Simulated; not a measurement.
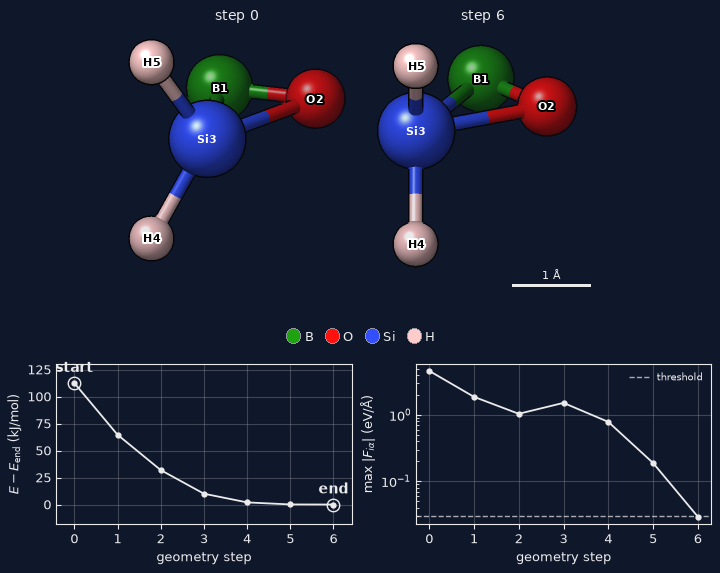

First and last geometry of a relaxation of BSiH₂O (multiplicity 2), with the history of the run. The picture is a ball-and-stick view, seen from a free direction.

Computed with UKS PBE-D4/def2-SVP.

Input
```yaml
crystal:
  periodic: [false, false, false]
  atoms:
    - {symbol: B, position_ang: [0.305867, -0.556309, 1.147826]}
    - {symbol: O, position_ang: [-0.814269, 0.025978, 1.444720]}
    - {symbol: Si, position_ang: [-0.134017, 0.212545, -0.406374]}
    - {symbol: H, position_ang: [-0.291830, -0.853423, -1.420382]}
    - {symbol: H, position_ang: [0.934238, 1.171219, -0.765789]}
basis:
  gaussian: {orbitals: def2-SVP}
magnetization: {spin_polarized: true, initial_magnetization: 1}
hamiltonian: {xc: pbe, dispersion: d4}
relax: {f_tol: 0.03, max_steps: 250}
```

Launched with:
```bash
dft run in.yaml --threads 2 --pin off --events-out ev --progress --plain --max-ram 4352MiB
```

Question: What do the curves and the structures tell?

Answer: It converged. Si3 moves most after the best rigid fit: 0.56 Å. Largest moves by element: Si 0.56 Å, B 0.38 Å, O 0.33 Å, H 0.29 Å. Among the contacts that change: B1–Si3 1.789 → 2.003 Å, O2–Si3 1.981 → 1.894 Å, Si3–H4 1.480 → 1.501 Å. Bond angles that change, for instance: O2–Si3–H4 122.4° → 104.9°, B1–O2–Si3 62.1° → 75.2°, B1–Si3–H4 108.2° → 120.9°. Over 6 geometry steps the energy falls by 112.5 kJ/mol. The largest force component goes from 4.6 to 0.029 eV/Å. The run took 3 s on 2 threads of AMD EPYC 9B45, with other jobs on the host.
